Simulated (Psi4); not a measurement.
**SiCl₃: geometry relaxation (part 1 of 4)**

The run: geometry relaxation of SiCl₃, multiplicity 2. Method and program: M06-2X/def2-SVP, UKS (Psi4 1.11).

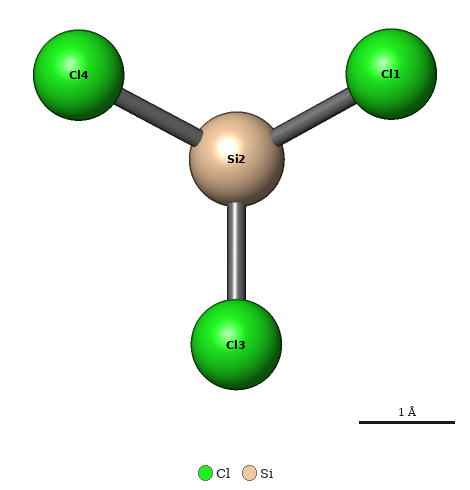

**Figure 1.** The input geometry (ball-and-stick view, seen at a tilt; atoms are numbered from 1 in the order of the input). Bond lengths as drawn: Cl–Si 2.03 Å.

Summary

| quantity | value |
| --- | --- |
| outcome | converged |
| total energy | −1669.619692 hartree |
| basis functions | 72 |
| ⟨S²⟩ | 0.752 |
| dipole moment | 0.99 D |
| hardware | 1 thread of AMD EPYC (Zen 5), 32 GiB of memory available, shared host |
| wall time | 20 s |
| peak memory | 0.59 GiB |

Input file (cl3si.py)
```python
import psi4

psi4.set_memory('1600 MB')
psi4.set_num_threads(1)
psi4.set_output_file('output.dat', False)

geom = psi4.geometry("""
0 2
Cl     1.690930    -0.571430     0.891880
Si    -0.081300    -0.012690     0.075440
Cl     0.017700     1.933700    -0.491290
Cl    -0.476020    -1.170520    -1.544190
symmetry c1
""")

psi4.set_options({
    'reference': 'uks',
    'geom_maxiter': 50,
})

E, wfn = psi4.optimize('m06-2x/def2-SVP', return_wfn=True)
print(f'm06-2x/def2-SVP energy: {E:.10f} Eh')
geom.save_xyz_file('final.xyz', False)
```

Command:
```bash
python cl3si.py
```

Output
```
Psi4 1.11 release

gradient() will perform analytic gradient computation.

   => Loading Basis Set <=

    Name: DEF2-SVP
    Role: ORBITAL
    Keyword: BASIS

         ---------------------------------------------------------
                                   SCF
                              UKS Reference
                        1 Threads,   1525 MiB Core
         ---------------------------------------------------------

  ==> Geometry <==

    Molecular point group: c1
    Full point group: C1

    Geometry (in Angstrom), charge = 0, multiplicity = 2:

       Center              X                  Y                   Z               Mass
    ------------   -----------------  -----------------  -----------------  -----------------
         CL           1.383680129891    -0.619218107936     1.176940259436    34.968852682000
         SI          -0.388549870109    -0.060478107936     0.360500259436    27.976926534650
         CL          -0.289549870109     1.885911892064    -0.206229740564    34.968852682000
         CL          -0.783269870109    -1.218308107936    -1.259129740564    34.968852682000

  Running in c1 symmetry.

  Rotational constants: A =      0.08337  B =      0.08336  C =      0.04387 [cm^-1]
  Rotational constants: A =   2499.26929  B =   2499.13062  C =   1315.19335 [MHz]
  Nuclear repulsion =  324.559107457268794

  Charge       = 0
  Multiplicity = 2
  Electrons    = 65
  Nalpha       = 33
  Nbeta        = 32

  ==> Algorithm <==

  SCF Algorithm Type is DF.
  DIIS enabled.
  MOM disabled.
  Fractional occupation disabled.
  Guess Type is SAD.
  Energy threshold   = 1.00e-08
  Density threshold  = 1.00e-08
  Integral threshold = 1.00e-12

  ==> Primary Basis <==

  Basis Set: DEF2-SVP
    Blend: DEF2-SVP
    Number of shells: 32
    Number of basis functions: 72
    Number of Cartesian functions: 76
    Spherical Harmonics?: true
    Max angular momentum: 2

  ==> DFT Potential <==

   => LibXC <=

    Version 7.1.2

   => Composite Functional: M06-2X <=

    Deriv               =              1
    GGA                 =           TRUE
    Meta                =           TRUE

    Exchange Hybrid     =           TRUE
    MP2 Hybrid          =          FALSE

   => Exchange Functionals <=

    1.0000   XC_HYB_MGGA_X_M06_2X

   => Exact (HF) Exchange <=

    0.5400               HF

   => Correlation Functionals <=

    1.0000   XC_MGGA_C_M06_2X

   => LibXC Density Thresholds  <==

    XC_MGGA_C_M06_2X:  1.00E-12
    XC_HYB_MGGA_X_M06_2X:  1.00E-15

   => Molecular Quadrature <=

    Radial Scheme          =       TREUTLER
    Pruning Scheme         =           NONE
    Nuclear Scheme         =       TREUTLER

    Blocking Scheme        =         OCTREE
    BS radius alpha        =              1
    Pruning alpha          =              1
    Radial Points          =             75
    Spherical Points       =            302
    Total Points           =          83639
    Total Blocks           =            714
    Max Points             =            256
    Max Functions          =             69
    Weights Tolerance      =       1.00E-15

   => Loading Basis Set <=

    Name: (DEF2-SVP AUX)
    Role: JKFIT
    Keyword: DF_BASIS_SCF

  ==> Integral Setup <==

  DFHelper Memory: AOs need 0.022 GiB; user supplied 0.806 GiB.
  SCF_SUBTYPE=INCORE selected. In-core MEM_DF algorithm will be used.
  Using in-core AOs.

  ==> MemDFJK: Density-Fitted J/K Matrices <==

    J tasked:                   Yes
    K tasked:                   Yes
    wK tasked:                   No
    Memory [MiB]:               824
    Algorithm:                 Core
    Schwarz Cutoff:           1E-12
    Mask sparsity (%):       4.1667
    Fitting Condition:        1E-10

   => Auxiliary Basis Set <=

  Basis Set: (DEF2-SVP AUX)
    Blend: DEF2-UNIVERSAL-JKFIT
    Number of shells: 152
    Number of basis functions: 512
    Number of Cartesian functions: 620
    Spherical Harmonics?: true
    Max angular momentum: 4

  Cached 100.0% of DFT collocation blocks in 0.312 [GiB].

  Minimum eigenvalue in the overlap matrix is 1.6142953616E-02.
  Reciprocal condition number of the overlap matrix is 4.7592412721E-03.
    Using symmetric orthogonalization.

  ==> Pre-Iterations <==

  SCF Guess: Superposition of Atomic Densities via on-the-fly atomic UHF (no occupation information).

   -------------------------
    Irrep   Nso     Nmo
   -------------------------
     A         72      72
   -------------------------
    Total      72      72
   -------------------------

  ==> Iterations <==

                           Total Energy        Delta E     RMS |[F,P]|

   @DF-UKS iter SAD: -1669.60630683927047   -1.66961e+03   0.00000e+00
   @DF-UKS iter   1: -1669.59214197166148    1.41649e-02   3.15151e-03 ADIIS/DIIS
   @DF-UKS iter   2: -1669.60400538830504   -1.18634e-02   2.25519e-03 ADIIS/DIIS
   @DF-UKS iter   3: -1669.61812250676849   -1.41171e-02   4.29651e-04 ADIIS/DIIS
   @DF-UKS iter   4: -1669.61874335233915   -6.20846e-04   8.59876e-05 DIIS
   @DF-UKS iter   5: -1669.61880064315937   -5.72908e-05   2.09869e-05 DIIS
   @DF-UKS iter   6: -1669.61880529785913   -4.65470e-06   6.27616e-06 DIIS
   @DF-UKS iter   7: -1669.61880570650624   -4.08647e-07   2.17339e-06 DIIS
   @DF-UKS iter   8: -1669.61880574237261   -3.58664e-08   4.77022e-07 DIIS
   @DF-UKS iter   9: -1669.61880574465999   -2.28738e-09   7.08193e-08 DIIS
   @DF-UKS iter  10: -1669.61880574470388   -4.38831e-11   1.65267e-08 DIIS
   @DF-UKS iter  11: -1669.61880574470479   -9.09495e-13   4.66106e-09 DIIS
  Energy and wave function converged.

  ==> Post-Iterations <==

   Electrons on quadrature grid:
      Nalpha   =   33.0000032695 ; deviation = 3.270e-06
      Nbeta    =   32.0000033072 ; deviation = 3.307e-06
      Ntotal   =   65.0000065767 ; deviation = 6.577e-06

   @Spin Contamination Metric:   2.106465038E-03
   @S^2 Expected:                7.500000000E-01
   @S^2 Observed:                7.521064650E-01
   @S   Expected:                5.000000000E-01
   @S   Observed:                5.000000000E-01

    Orbital Energies [Eh]
    ---------------------

    Alpha Occupied:

       1A   -102.654003     2A   -102.653938     3A   -102.653894
       4A    -67.129764     5A     -9.825386     6A     -9.825365
       7A     -9.825329     8A     -7.551435     9A     -7.551429
      10A     -7.551397    11A     -7.546564    12A     -7.546558
      13A     -7.546515    14A     -7.545964    15A     -7.545959
      16A     -7.545912    17A     -5.664040    18A     -3.977039
      19A     -3.974137    20A     -3.974135    21A     -0.976306
      22A     -0.936278    23A     -0.936254    24A     -0.612804
      25A     -0.502212    26A     -0.502196    27A     -0.466724
      28A     -0.430350    29A     -0.430312    30A     -0.406750
      31A     -0.406747    32A     -0.391612    33A     -0.289411

    Alpha Virtual:

      34A      0.053538    35A      0.053564    36A      0.057846
      37A      0.150748    38A      0.335398    39A      0.335414
      40A      0.372378    41A      0.372393    42A      0.381373
      43A      0.436688    44A      0.536567    45A      0.536593
      46A      0.629972    47A      0.629979    48A      0.719798
      49A      0.784031    50A      0.810812    51A      0.810834
      52A      0.815635    53A      0.817863    54A      0.817900
      55A      0.819571    56A      0.824111    57A      0.824149
      58A      0.844381    59A      0.870002    60A      0.870258
      61A      0.877118    62A      0.991770    63A      1.001907
      64A      1.001918    65A      1.022014    66A      1.022021
      67A      1.095625    68A      1.100072    69A      1.100096
      70A      1.384766    71A      1.386954    72A      1.386974

    Beta Occupied:

       1A   -102.652818     2A   -102.652754     3A   -102.652708
       4A    -67.124620     5A     -9.824909     6A     -9.824890
       7A     -9.824852     8A     -7.549355     9A     -7.549351
      10A     -7.549315    11A     -7.545671    12A     -7.545666
      13A     -7.545617    14A     -7.545072    15A     -7.545068
      16A     -7.545023    17A     -5.658607    18A     -3.972082
      19A     -3.972080    20A     -3.966791    21A     -0.968608
      22A     -0.929956    23A     -0.929930    24A     -0.591138
      25A     -0.492019    26A     -0.491999    27A     -0.448721
      28A     -0.423589    29A     -0.423564    30A     -0.403040
      31A     -0.403029    32A     -0.390034

    Beta Virtual:

      33A     -0.089131    34A      0.055643    35A      0.074296
      36A      0.074302    37A      0.139619    38A      0.330028
      39A      0.330065    40A      0.367283    41A      0.393554
      42A      0.393573    43A      0.476770    44A      0.547256
      45A      0.547265    46A      0.621828    47A      0.621836
      48A      0.719504    49A      0.786583    50A      0.813727
      51A      0.813744    52A      0.819054    53A      0.820650
      54A      0.820673    55A      0.822278    56A      0.830289
      57A      0.830295    58A      0.848523    59A      0.872507
      60A      0.872727    61A      0.884669    62A      0.992282
      63A      1.009129    64A      1.009149    65A      1.027950
      66A      1.027958    67A      1.096180    68A      1.102876
      69A      1.102925    70A      1.385101    71A      1.385133
      72A      1.385511

    Final Occupation by Irrep:
              A
    DOCC [    32 ]
    SOCC [     1 ]
    NA   [    33 ]
    NB   [    32 ]

  @DF-UKS Final Energy: -1669.61880574470479

   => Energetics <=

    Nuclear Repulsion Energy =            324.5591074572687944
    One-Electron Energy =               -2953.5454642659406090
    Two-Electron Energy =                1009.4296555747541788
    DFT Exchange-Correlation Energy =     -50.0621045107872220
    Empirical Dispersion Energy =           0.0000000000000000
    VV10 Nonlocal Energy =                  0.0000000000000000
    Total Energy =                      -1669.6188057447047868

  UHF NO Occupations:
  HONO-2 :   31  A 1.9999160
  HONO-1 :   32  A 1.9992782
  HONO-0 :   33  A 1.0000000
  LUNO+0 :   34  A 0.0007218
  LUNO+1 :   35  A 0.0000840
  LUNO+2 :   36  A 0.0000836
  LUNO+3 :   37  A 0.0000664

Computation Completed

Properties will be evaluated at   0.000000,   0.000000,   0.000000 [a0]

Properties computed using the SCF density matrix

 Multipole Moments:

 ------------------------------------------------------------------------------------
     Multipole            Electronic (a.u.)      Nuclear  (a.u.)        Total (a.u.)
 ------------------------------------------------------------------------------------

 L = 1.  Multiply by 2.5417464519 to convert [e a0] to [Debye]
 Dipole X            :          0.0608630           -0.2930428           -0.2321798
 Dipole Y            :          0.0094984           -0.0456123           -0.0361139
 Dipole Z            :         -0.0565167            0.2718879            0.2153711
 Magnitude           :                                                    0.3187419

 ------------------------------------------------------------------------------------

	total time  =          5 seconds =       0.08 minutes

         ------------------------------------------------------------
                                   SCF GRAD
         ------------------------------------------------------------

  ==> Geometry <==

    Molecular point group: c1
    Full point group: C1

    Geometry (in Angstrom), charge = 0, multiplicity = 2:

       Center              X                  Y                   Z               Mass
    ------------   -----------------  -----------------  -----------------  -----------------
         CL           1.383680129891    -0.619218107936     1.176940259436    34.968852682000
         SI          -0.388549870109    -0.060478107936     0.360500259436    27.976926534650
         CL          -0.289549870109     1.885911892064    -0.206229740564    34.968852682000
         CL          -0.783269870109    -1.218308107936    -1.259129740564    34.968852682000

  Nuclear repulsion =  324.559107457268794

  ==> Basis Set <==

  Basis Set: DEF2-SVP
    Blend: DEF2-SVP
    Number of shells: 32
    Number of basis functions: 72
    Number of Cartesian functions: 76
    Spherical Harmonics?: true
    Max angular momentum: 2

  ==> DFJKGrad: Density-Fitted SCF Gradients <==

    Gradient:                    1
    J tasked:                  Yes
    K tasked:                  Yes
    wK tasked:                  No
    Integrals threads:           1
    Memory [MiB]:             1144
    Schwarz Cutoff:          1E-12
    Fitting Condition:       1E-10

   => Auxiliary Basis Set <=

  Basis Set: (DEF2-SVP AUX)
    Blend: DEF2-UNIVERSAL-JKFIT
    Number of shells: 152
    Number of basis functions: 512
    Number of Cartesian functions: 620
    Spherical Harmonics?: true
    Max angular momentum: 4

   => Molecular Quadrature <=

    Radial Scheme          =       TREUTLER
    Pruning Scheme         =           NONE
    Nuclear Scheme         =       TREUTLER

    Blocking Scheme        =         OCTREE
    BS radius alpha        =              1
    Pruning alpha          =              1
    Radial Points          =             75
    Spherical Points       =            302
    Total Points           =          83639
    Total Blocks           =            714
    Max Points             =            256
    Max Functions          =             69
    Weights Tolerance      =       1.00E-15

  -Total Gradient:
     Atom            X                  Y                   Z
    ------   -----------------  -----------------  -----------------
       1       -0.010631183995     0.002911259853    -0.003891981745
       2        0.009644724053     0.001473861082    -0.008951725448
       3       -0.001296392036    -0.010941358404     0.003842018448
       4        0.001493116875     0.006266299699     0.009751448196

	total time  =          1 seconds =       0.02 minutes

    			-----------------------------------------

    			 OPTKING 3.0: for geometry optimizations

    			        with contributions from

    			-----------------------------------------

	                            ===> Fragment 1 <==

	 Z (Atomic Numbers)          Masses                          Geom
	      17.000000            34.968853          2.61477649 -1.17015264  2.22409476
	      14.000000            27.976927         -0.73425284 -0.11428706  0.68124676
	      17.000000            34.968853         -0.54716995  3.56385697 -0.38971773
	      17.000000            34.968853         -1.48016554 -2.30226866 -2.37941037

	 - Coordinate -           - BOHR/RAD -       - ANG/DEG -
	 R(1,2)           =         3.835522           2.029671
	 R(2,3)           =         3.835454           2.029635
	 R(2,4)           =         3.835528           2.029674
	 B(1,2,3)         =         1.911048         109.495012
	 B(1,2,4)         =         1.911084         109.497031
	 B(3,2,4)         =         1.911047         109.494937
	 O(1,2,3,4)       =        -0.954243         -54.674112
	 O(3,2,1,4)       =         0.954262          54.675158
	 O(4,2,1,3)       =        -0.954244         -54.674149

	        --- Internal Coordinate Step in ANG or DEG, aJ/ANG or AJ/DEG ---
	-------------------------------------------------------------------------------
	           Coordinate      Previous         Force          Change          New
	           ----------      --------        ------          ------        ------
	               R(1,2)       2.02967        0.09534        0.01942       2.04909
	               R(2,3)       2.02963        0.09474        0.01929       2.04893
	               R(2,4)       2.02967        0.09536        0.01942       2.04910
	             B(1,2,3)     109.49501       -0.00003       -0.33158     109.16343
	             B(1,2,4)     109.49703       -0.00002       -0.28024     109.21679
	             B(3,2,4)     109.49494       -0.00003       -0.33324     109.16170
	           O(1,2,3,4)     -54.67411       -0.00007       -0.77298     -55.44709
	           O(3,2,1,4)      54.67516        0.00008        0.79978      55.47494
	           O(4,2,1,3)     -54.67415       -0.00007       -0.77381     -55.44796
	-------------------------------------------------------------------------------

	                                 ==> Convergence Check <==

	Measures of convergence in internal coordinates in au.

	Criteria marked as inactive (o), active & met (*), and active & unmet ( ).

	----------------------------------------------------------------------------------------------~
	   Step    Total Energy     Delta E     Max Force     RMS Force      Max Disp      RMS Disp   ~
	----------------------------------------------------------------------------------------------~
	  Convergence Criteria     1.00e-06 *    3.00e-04 *             o    1.20e-03 *             o~
	----------------------------------------------------------------------------------------------~
	     1   -1669.61880574   -1.67e+03      1.16e-02      6.69e-03 o    3.67e-02      2.28e-02 o  ~
	----------------------------------------------------------------------------------------------

Next Geometry in Ang
	Fragment 1 (Ang)

	   Cl   1.3966583639  -0.6231876306   1.1840158711
	   Si  -0.3977848612  -0.0621751499   0.3691445954
	   Cl  -0.2893218462   1.9002156067  -0.2099684686
	   Cl  -0.7872411369  -1.2269452579  -1.2711109602

    Structure for next step:
    Molecular point group: c1
    Full point group: C1
```
